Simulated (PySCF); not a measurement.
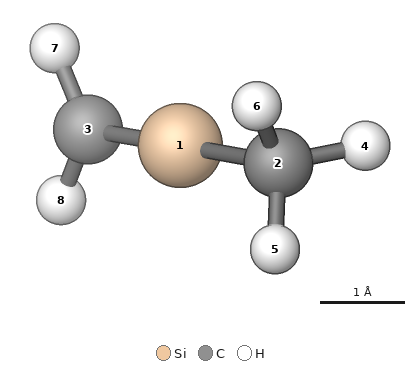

**Figure 1.** The structure as given in the input (ball-and-stick view, seen at a tilt; atoms are numbered from 1 in the order of the input). Bond lengths as drawn: C–H 1.08 to 1.10 Å and C–Si 1.74 to 1.86 Å.

**Run report: C2H5Si (charge +1), geometry relaxation**

System: C2H5Si, charge +1.
Method: PBE0-D3(BJ)/def2-SVP geometry optimisation, gas phase (PySCF 2.14.0).

**Log**
```
step   0  E = -367.96292246  max force = 0.042745
step   1  E = -367.96750952  max force = 0.010352
step   2  E = -367.96786640  max force = 0.002344
step   3  E = -367.96789431  max force = 0.000972
step   4  E = -367.96793624  max force = 0.001065
step   5  E = -367.96804109  max force = 0.002161
step   6  E = -367.96812614  max force = 0.002506
step   7  E = -367.96818555  max force = 0.001571
step   8  E = -367.96822187  max force = 0.000629
step   9  E = -367.96823040  max force = 0.000330
optimisation converged
```

**Trajectory as extended XYZ (Å, eV, eV/Å), 10 frames, from step=0 to step=9**
```
8
Properties=species:S:1:pos:R:3:forces:R:3 step=0 energy=-10012.78112
Si   -1.5060    0.6305    0.8510   -0.0270   1.3921  -0.7784
C    -1.5334   -0.9765    1.7815    0.2697   0.1520  -0.3214
C    -1.4895    2.1361   -0.0161   -0.0273  -2.1981   1.2845
H    -0.8772   -1.7193    1.3082    0.1217   0.0359  -0.2196
H    -2.5489   -1.3911    1.8102   -0.3551   0.1265  -0.0559
H    -1.1987   -0.8372    2.8176    0.0125   0.2848   0.2149
H    -0.7208    2.8807    0.1502    0.4960   0.2687   0.2298
H    -2.2428    2.3786   -0.7556   -0.4904  -0.0619  -0.3539
8
Properties=species:S:1:pos:R:3:forces:R:3 step=1 energy=-10012.90594
Si   -1.4287    0.5887    0.7423   -0.0252   0.3008  -0.2224
C    -1.4067   -1.0297    1.6065   -0.0661   0.1665   0.0636
C    -1.6669    2.1867    0.2421    0.0985  -0.5323   0.1838
H    -0.7486   -1.7656    1.1206    0.0202   0.0778  -0.0765
H    -2.4471   -1.4069    1.6296    0.0128   0.0272   0.0081
H    -1.0854   -0.8481    2.6489   -0.0226  -0.0195  -0.0069
H    -0.8858    2.9347    0.4474   -0.0651  -0.0047  -0.0097
H    -2.4481    2.4419   -0.4904    0.0474  -0.0158   0.0599
8
Properties=species:S:1:pos:R:3:forces:R:3 step=2 energy=-10012.91566
Si   -1.4220    0.5851    0.7353    0.0607  -0.1205  -0.0220
C    -1.4095   -1.0185    1.6049   -0.0246   0.0362   0.0417
C    -1.6590    2.1672    0.2498   -0.0062   0.0657   0.0092
H    -0.7500   -1.7450    1.1074   -0.0019   0.0029  -0.0111
H    -2.4506   -1.3921    1.6255    0.0055  -0.0087   0.0035
H    -1.0882   -0.8413    2.6475   -0.0049  -0.0146  -0.0040
H    -0.8926    2.9291    0.4521   -0.0212   0.0133  -0.0092
H    -2.4454    2.4171   -0.4755   -0.0074   0.0258  -0.0082
8
Properties=species:S:1:pos:R:3:forces:R:3 step=3 energy=-10012.91641
Si   -1.4162    0.5817    0.7313    0.0500  -0.0186  -0.0435
C    -1.4095   -1.0188    1.6054   -0.0190   0.0119   0.0288
C    -1.6571    2.1671    0.2503   -0.0273   0.0145   0.0304
H    -0.7513   -1.7462    1.1074   -0.0027  -0.0039  -0.0020
H    -2.4509   -1.3913    1.6256    0.0010  -0.0053  -0.0007
H    -1.0887   -0.8434    2.6482    0.0007  -0.0046  -0.0011
H    -0.8973    2.9355    0.4511    0.0017  -0.0003  -0.0023
H    -2.4462    2.4171   -0.4724   -0.0045   0.0063  -0.0095
8
Properties=species:S:1:pos:R:3:forces:R:3 step=4 energy=-10012.91756
Si   -1.4021    0.5760    0.7189    0.0234   0.0438  -0.0548
C    -1.4081   -1.0181    1.6048   -0.0057  -0.0151   0.0059
C    -1.6592    2.1663    0.2541   -0.0541  -0.0172   0.0473
H    -0.7534   -1.7507    1.1095   -0.0024  -0.0081   0.0114
H    -2.4508   -1.3869    1.6240   -0.0060   0.0057  -0.0074
H    -1.0888   -0.8427    2.6477    0.0090   0.0089   0.0028
H    -0.9045    2.9395    0.4550    0.0223  -0.0017  -0.0021
H    -2.4503    2.4183   -0.4669    0.0135  -0.0162  -0.0031
8
Properties=species:S:1:pos:R:3:forces:R:3 step=5 energy=-10012.92041
Si   -1.3596    0.5588    0.6767   -0.0286   0.1111  -0.0587
C    -1.4015   -1.0149    1.5991    0.0165  -0.0658  -0.0356
C    -1.6713    2.1616    0.2721   -0.0694  -0.0375   0.0715
H    -0.7585   -1.7678    1.1188   -0.0022  -0.0113   0.0360
H    -2.4502   -1.3664    1.6155   -0.0163   0.0238  -0.0155
H    -1.0873   -0.8316    2.6416    0.0220   0.0327   0.0081
H    -0.9259    2.9441    0.4716    0.0450  -0.0035  -0.0032
H    -2.4630    2.4178   -0.4484    0.0330  -0.0495  -0.0028
8
Properties=species:S:1:pos:R:3:forces:R:3 step=6 energy=-10012.92272
Si   -1.2821    0.5267    0.5914   -0.0941   0.0901  -0.0044
C    -1.3874   -1.0040    1.5821    0.0340  -0.1289  -0.0756
C    -1.6991    2.1427    0.3143   -0.0257   0.0112   0.0187
H    -0.7683   -1.8001    1.1421   -0.0047  -0.0110   0.0599
H    -2.4490   -1.3154    1.5945   -0.0182   0.0338  -0.0201
H    -1.0831   -0.7924    2.6219    0.0342   0.0523   0.0095
H    -0.9634    2.9361    0.5116    0.0392   0.0166   0.0093
H    -2.4849    2.4080   -0.4109    0.0352  -0.0642   0.0027
8
Properties=species:S:1:pos:R:3:forces:R:3 step=7 energy=-10012.92434
Si   -1.3058    0.5354    0.6145   -0.0444   0.0808  -0.0248
C    -1.3908   -1.0101    1.5851    0.0054  -0.0547  -0.0402
C    -1.6911    2.1504    0.3040   -0.0118  -0.0166   0.0470
H    -0.7660   -1.7989    1.1408    0.0006  -0.0009   0.0282
H    -2.4507   -1.3275    1.5995   -0.0092   0.0171  -0.0069
H    -1.0835   -0.7984    2.6246    0.0181   0.0306   0.0034
H    -0.9524    2.9418    0.5009    0.0232  -0.0112   0.0017
H    -2.4770    2.4089   -0.4223    0.0181  -0.0451  -0.0084
8
Properties=species:S:1:pos:R:3:forces:R:3 step=8 energy=-10012.92533
Si   -1.3033    0.5324    0.6060   -0.0105   0.0324  -0.0159
C    -1.3904   -1.0109    1.5812   -0.0164  -0.0028  -0.0125
C    -1.6926    2.1491    0.3098    0.0081  -0.0093   0.0284
H    -0.7680   -1.8076    1.1491    0.0044   0.0031   0.0042
H    -2.4530   -1.3195    1.5976    0.0013  -0.0004   0.0050
H    -1.0829   -0.7849    2.6182    0.0058   0.0089  -0.0007
H    -0.9524    2.9395    0.5068    0.0037  -0.0130   0.0006
H    -2.4745    2.4038   -0.4217    0.0037  -0.0189  -0.0092
8
Properties=species:S:1:pos:R:3:forces:R:3 step=9 energy=-10012.92556
Si   -1.3007    0.5296    0.5988    0.0034  -0.0063  -0.0039
C    -1.3916   -1.0100    1.5792   -0.0170   0.0077  -0.0025
C    -1.6934    2.1472    0.3138    0.0057   0.0057   0.0052
H    -0.7701   -1.8107    1.1537    0.0036   0.0011  -0.0020
H    -2.4551   -1.3152    1.5981    0.0040  -0.0049   0.0075
H    -1.0830   -0.7754    2.6141    0.0014  -0.0001  -0.0001
H    -0.9517    2.9359    0.5116   -0.0020  -0.0012   0.0008
H    -2.4716    2.4003   -0.4222    0.0009  -0.0021  -0.0050
```

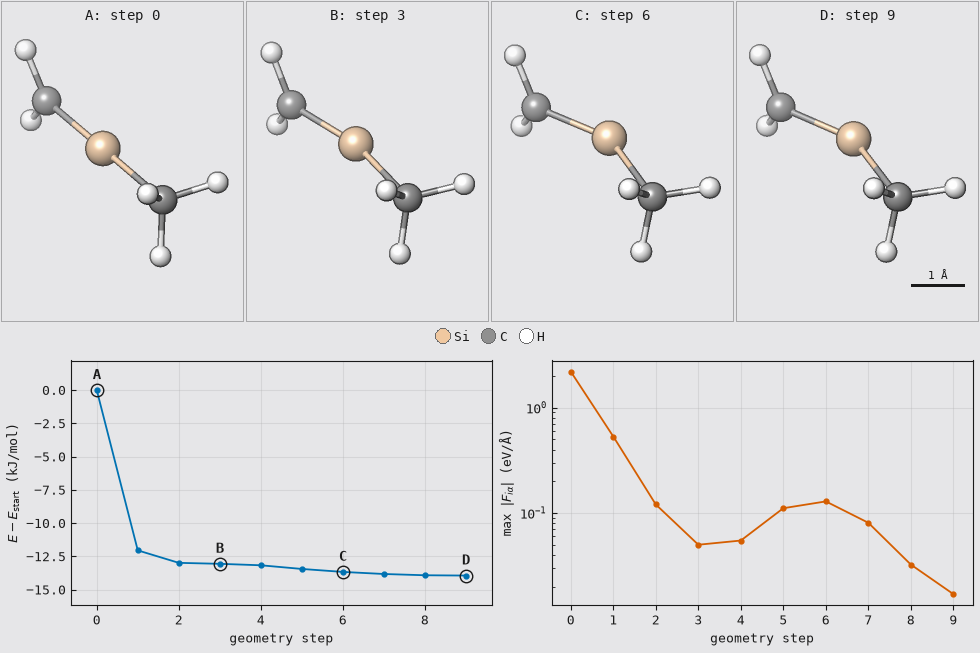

**Figure 2.** Frames of the relaxation (ball-and-stick view, seen at a tilt) above the curves, on which the letters mark them (steps are counted from 0).

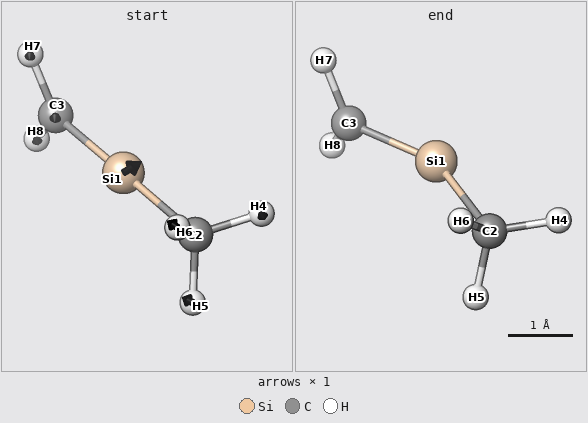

**Figure 3.** Before (left) and after (right) the relaxation, at one scale (ball-and-stick view, seen at a tilt). The black arrows give the displacements, at true length. The energy falls by 13.9 kJ/mol in 9 geometry steps. The largest force component goes from 2.2 to 0.017 eV/Å. The largest move after the best rigid fit is that of Si1, 0.38 Å. By element the largest moves are Si 0.38 Å, H 0.23 Å, C 0.17 Å. Among the contacts that change: Si1–C3 1.737 → 1.689 Å, Si1–C2 1.857 → 1.828 Å, C3–H7 1.083 → 1.101 Å, C2–H5 1.097 → 1.107 Å. Among the angles that change: C2–Si1–C3 179.7° → 152.4°, Si1–C2–H5 110.7° → 106.8°, Si1–C2–H6 111.0° → 108.0°. (Atoms are counted from 1 in the order of the input.)

This output came from the following input.

**The input**
```
{"job": {"xc": "PBE0", "basis": "def2-SVP", "d3": "d3bj", "grid": 1, "kind": "geom"}, "charge": 1, "multiplicity": 1}
Si    -1.506020     0.630498     0.850959
C     -1.533401    -0.976457     1.781553
C     -1.489501     2.136054    -0.016066
H     -0.877188    -1.719303     1.308224
H     -2.548909    -1.391061     1.810210
H     -1.198735    -0.837201     2.817560
H     -0.720767     2.880670     0.150246
H     -2.242821     2.378643    -0.755555
```

The first line tells a small driver script what to run in PySCF; the rest is the geometry in Å.

Launch command:
```bash
OMP_NUM_THREADS=1 python <driver script> task.json out
```

**Summary**

| quantity | value |
| --- | --- |
| outcome | converged |
| total energy | −367.968230 hartree |
| point group | C1 |
| hardware | 1 CPU thread, shared host |
| wall time | 11 s |
| peak memory | 0.53 GiB |
